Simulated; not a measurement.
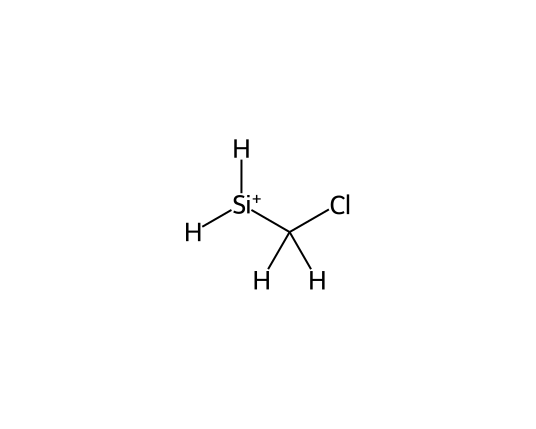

Simulated data, not a measurement (program: the program).

2D structure. State: charge +1, singlet.

Question: Transcribe the drawing into SMILES.

Answer: [SiH2+]CCl

Question: What is the molecular formula?

Answer: CH4ClSi, charge +1.

Timing: the PBE0-D4/def2-TZVP relaxation behind this (7 atoms in its input) took 23 s on 2 threads of Arm Neoverse V1. The host was shared with other jobs. The program was a development build.
